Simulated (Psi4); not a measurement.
## Single-point calculation of SiH3O

SiH3O, multiplicity 2, SMILES O[SiH2], computed with ZAPT2/aug-cc-pVDZ, ROHF (Psi4 1.11).

A bond length was changed on purpose from its optimised value. The run did not end well.

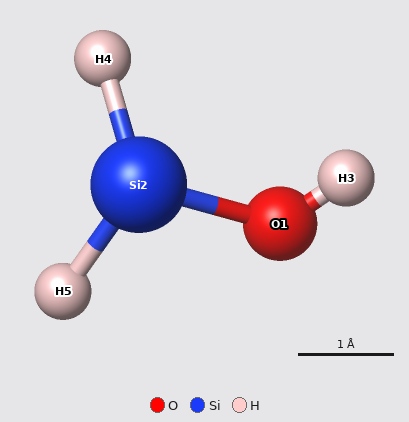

Figure 1. The structure (ball-and-stick view, seen on its broad side; atoms are numbered from 1 in the order of the input).

Input (input.inp):
```
memory 1.6 GB

molecule {
  0 2
  O      0.574156    -0.527495     0.800095
  Si     0.018776     0.248215    -0.532305
  H      0.725690    -1.370660     0.814800
  H     -1.227974    -0.347315    -0.999125
  H     -0.023264     1.622305    -0.076925
  no_reorient
  no_com
}

set reference rohf
set scf_type direct
set freeze_core true

energy('zapt2/aug-cc-pVDZ')
```

Run on 1 thread of AMD EPYC (Zen 3), 64 GiB of memory available, shared host.

Launched with:
```bash
psi4 -i input.inp -o input.out -n 1
```

What the program printed:
```
Psi4 1.11 release

   => Loading Basis Set <=

    Name: AUG-CC-PVDZ
    Role: ORBITAL
    Keyword: BASIS

         ---------------------------------------------------------
                                   SCF
                             ROHF Reference
                        1 Threads,   1525 MiB Core
         ---------------------------------------------------------

  ==> Geometry <==

    Molecular point group: c1
    Full point group: C1

    Geometry (in Angstrom), charge = 0, multiplicity = 2:

       Center              X                  Y                   Z               Mass
    ------------   -----------------  -----------------  -----------------  -----------------
         O            0.574156000000    -0.527495000000     0.800095000000    15.994914619570
         SI           0.018776000000     0.248215000000    -0.532305000000    27.976926534650
         H            0.725690000000    -1.370660000000     0.814800000000     1.007825032230
         H           -1.227974000000    -0.347315000000    -0.999125000000     1.007825032230
         H           -0.023264000000     1.622305000000    -0.076925000000     1.007825032230

  Running in c1 symmetry.

  Rotational constants: A =      2.76154  B =      0.48983  C =      0.47451 [cm^-1]
  Rotational constants: A =  82789.02195  B =  14684.70916  C =  14225.56470 [MHz]
  Nuclear repulsion =   58.625105508810343

  Charge       = 0
  Multiplicity = 2
  Electrons    = 25
  Nalpha       = 13
  Nbeta        = 12

  ==> Algorithm <==

  SCF Algorithm Type is DIRECT.
  DIIS enabled.
  MOM disabled.
  Fractional occupation disabled.
  Guess Type is SAD.
  Energy threshold   = 1.00e-08
  Density threshold  = 1.00e-08
  Integral threshold = 1.00e-12

  ==> Primary Basis <==

  Basis Set: AUG-CC-PVDZ
    Blend: AUG-CC-PVDZ
    Number of shells: 35
    Number of basis functions: 77
    Number of Cartesian functions: 81
    Spherical Harmonics?: true
    Max angular momentum: 2

   => Loading Basis Set <=

    Name: (AUG-CC-PVDZ AUX)
    Role: JKFIT
    Keyword: DF_BASIS_SCF

  Starting with a DF guess...

  ==> Integral Setup <==

  DFHelper Memory: AOs need 0.015 GiB; user supplied 1.118 GiB.
  SCF_SUBTYPE=INCORE selected. In-core MEM_DF algorithm will be used.
  Using in-core AOs.

  ==> MemDFJK: Density-Fitted J/K Matrices <==

    J tasked:                   Yes
    K tasked:                   Yes
    wK tasked:                   No
    Memory [MiB]:              1144
    Algorithm:                 Core
    Schwarz Cutoff:           1E-12
    Mask sparsity (%):       0.0000
    Fitting Condition:        1E-10

   => Auxiliary Basis Set <=

  Basis Set: (AUG-CC-PVDZ AUX)
    Blend: AUG-CC-PVDZ-JKFIT
    Number of shells: 104
    Number of basis functions: 310
    Number of Cartesian functions: 356
    Spherical Harmonics?: true
    Max angular momentum: 3

  Minimum eigenvalue in the overlap matrix is 7.5201617076E-04.
  Reciprocal condition number of the overlap matrix is 1.0183191195E-04.
    Using symmetric orthogonalization.

  ==> Pre-Iterations <==

  SCF Guess: Superposition of Atomic Densities via on-the-fly atomic UHF (no occupation information).

   -------------------------
    Irrep   Nso     Nmo
   -------------------------
     A         77      77
   -------------------------
    Total      77      77
   -------------------------

  ==> Iterations <==

                           Total Energy        Delta E     RMS |[F,P]|

   @DF-ROHF iter SAD:  -364.87795392544950   -3.64878e+02   0.00000e+00
   @DF-ROHF iter   1:  -365.43377049024303   -5.55817e-01   4.38669e-03 DIIS
   @DF-ROHF iter   2:  -365.48962797709981   -5.58575e-02   3.04356e-03 DIIS
   @DF-ROHF iter   3:  -365.52981760096611   -4.01896e-02   3.41915e-04 DIIS
   @DF-ROHF iter   4:  -365.53111902171156   -1.30142e-03   6.35691e-05 DIIS
   @DF-ROHF iter   5:  -365.53117282362717   -5.38019e-05   1.31499e-05 DIIS
   @DF-ROHF iter   6:  -365.53117520762157   -2.38399e-06   2.86972e-06 DIIS
   @DF-ROHF iter   7:  -365.53117533539688   -1.27775e-07   9.35285e-07 DIIS
   @DF-ROHF iter   8:  -365.53117535009943   -1.47026e-08   3.24835e-07 DIIS
   @DF-ROHF iter   9:  -365.53117535206178   -1.96235e-09   9.45477e-08 DIIS
   @DF-ROHF iter  10:  -365.53117535222020   -1.58423e-10   3.28114e-08 DIIS
   @DF-ROHF iter  11:  -365.53117535224163   -2.14300e-11   1.05558e-08 DIIS
   @DF-ROHF iter  12:  -365.53117535224413   -2.50111e-12   2.95674e-09 DIIS

  DF guess converged.

  ==> DirectJK: Integral-Direct J/K Matrices <==

    J tasked:                  Yes
    K tasked:                  Yes
    wK tasked:                  No
    Integrals threads:           1
    Screening Type:           CSAM
    Screening Cutoff:        1E-12
    Incremental Fock:           No

   @ROHF iter  13:  -365.53124939373464   -3.65531e+02   2.26197e-06 DIIS
   @ROHF iter  14:  -365.53124942606092   -3.23263e-08   3.91848e-07 DIIS
   @ROHF iter  15:  -365.53124942730375   -1.24282e-09   1.36711e-07 DIIS
   @ROHF iter  16:  -365.53124942743784   -1.34094e-10   5.24557e-08 DIIS
   @ROHF iter  17:  -365.53124942746177   -2.39311e-11   1.64483e-08 DIIS
   @ROHF iter  18:  -365.53124942746393   -2.16005e-12   4.45412e-09 DIIS
  Energy and wave function converged.

  ==> Post-Iterations <==

    Orbital Energies [Eh]
    ---------------------

    Doubly Occupied:

       1A    -68.813245     2A    -20.562255     3A     -6.157527
       4A     -4.264105     5A     -4.262894     6A     -4.262666
       7A     -1.379984     8A     -0.790720     9A     -0.636048
      10A     -0.559786    11A     -0.544629    12A     -0.479204

    Singly Occupied:

      13A     -0.119978

    Virtual:

      14A      0.036553    15A      0.051095    16A      0.061549
      17A      0.070454    18A      0.078113    19A      0.094297
      20A      0.140576    21A      0.165369    22A      0.198030
      23A      0.203944    24A      0.213564    25A      0.229693
      26A      0.234794    27A      0.278888    28A      0.295600
      29A      0.304673    30A      0.358601    31A      0.367837
      32A      0.373820    33A      0.385028    34A      0.429737
      35A      0.449832    36A      0.454906    37A      0.491359
      38A      0.523304    39A      0.551956    40A      0.561380
      41A      0.570900    42A      0.622134    43A      0.673343
      44A      0.688388    45A      0.703293    46A      0.759445
      47A      0.769615    48A      0.858746    49A      0.881981
      50A      0.985987    51A      0.995463    52A      1.049970
      53A      1.105386    54A      1.177545    55A      1.254347
      56A      1.267199    57A      1.342831    58A      1.423157
      59A      1.559171    60A      1.579124    61A      1.715986
      62A      1.885219    63A      1.934843    64A      2.056697
      65A      2.079350    66A      2.153101    67A      2.219371
      68A      2.344110    69A      2.433290    70A      2.568356
      71A      2.885599    72A      2.990076    73A      3.652718
      74A      3.661833    75A      3.722739    76A      3.759996
      77A      4.433453

    Final Occupation by Irrep:
              A
    DOCC [    12 ]
    SOCC [     1 ]
    NA   [    13 ]
    NB   [    12 ]

  @ROHF Final Energy:  -365.53124942746393

   => Energetics <=

    Nuclear Repulsion Energy =             58.6251055088103428
    One-Electron Energy =                -622.5557678225903828
    Two-Electron Energy =                 198.3994128863160995
    Total Energy =                       -365.5312494274639903

Computation Completed

Properties will be evaluated at   0.000000,   0.000000,   0.000000 [a0]

Properties computed using the SCF density matrix

 Multipole Moments:

 ------------------------------------------------------------------------------------
     Multipole            Electronic (a.u.)      Nuclear  (a.u.)        Total (a.u.)
 ------------------------------------------------------------------------------------

 L = 1.  Multiply by 2.5417464519 to convert [e a0] to [Debye]
 Dipole X            :         -8.2722032            8.1835799           -0.0886233
 Dipole Y            :          1.1831564           -1.5885416           -0.4053851
 Dipole Z            :          2.2524907           -2.4807569           -0.2282662
 Magnitude           :                                                    0.4735997

 ------------------------------------------------------------------------------------

	total time  =         12 seconds =       0.20 minutes
 MINTS: Wrapper to libmints.

   Calculation information:
      Number of threads:                 1
      Number of atoms:                   5
      Number of AO shells:              35
      Number of SO shells:              35
      Number of primitives:             99
      Number of atomic orbitals:        81
      Number of basis functions:        77

      Number of irreps:                  1
      Integral cutoff                 1.00e-12
      Number of functions per irrep: [  77 ]

 OEINTS: Overlap, kinetic, potential, dipole, and quadrupole integrals
         stored in file 35.

      Computing two-electron integrals...done
      Computed 4412039 non-zero two-electron integrals.
        Stored in file 33.

         ---------------------------------------------------------
                          Configuration Interaction
                            (a 'D E T C I' module)

         ---------------------------------------------------------

Warning: iopen=0,opentype!=closed. Making iopen=1

   ==> Parameters <==

    EX LEVEL       =       13      H0 BLOCKSIZE  =        1
    VAL EX LEVEL   =        0      H0 GUESS SIZE =        1
    H0COUPLINGSIZE =        0      H0 COUPLING   =       NO
    MAXITER        =       24      NUM PRINT     =       20
    NUM ROOTS      =        1      ICORE         =        1
    PRINT LVL      =        1      FCI           =      YES
    R CONV         = 1.00e-04      MIXED         =      YES
    E CONV         = 1.00e-06      MIXED4        =      YES
    R4S            =       NO      REPL OTF      =       NO
    DIAG METHOD    =      SEM      FOLLOW ROOT   =        0
    PRECONDITIONER = DAVIDSON      UPDATE        = DAVIDSON
    S              =   0.5000      Ms0           =       NO
    GUESS VECTOR   =     UNIT      OPENTYPE      = HIGHSPIN
    COLLAPSE SIZE  =        1      HD AVG        = ORB_ENER
MPN options:
    MPN            =      YES      MPN SCHMIDT   =       NO
    ZAPTN          =      YES      MPN WIGNER    =      YES
    PERT Z         =   1.0000
    MAX NUM VECS   =        2      REF SYM       =     AUTO
    IOPEN        =      YES

    EX ALLOW       =  1  1  1  1  1  1  1  1  1  1  1  1  1
    STATE AVERAGE  =  0(1.00)

   ==> CI Orbital and Space information <==

   ------------------------------------
               Space    Total     A
   ------------------------------------
                 Nso       77    77
                 Nmo       77    77
               Ndocc       12    12
               Nsocc        1     1
   ------------------------------------
              CI Spaces
   ------------------------------------
        Dropped DOCC        6     6
              Active       71    71
        Dropped UOCC        0     0
   ------------------------------------

   ==> Setting up CI strings <==
```

What the run reported:

```json
{"quantity": "outcome", "value": "stopped at the time limit"}
{"quantity": "wall time", "value": "90 s"}
{"quantity": "peak memory", "value": "0.23 GiB"}
```

The run was cut off by its time limit, so the output is incomplete.
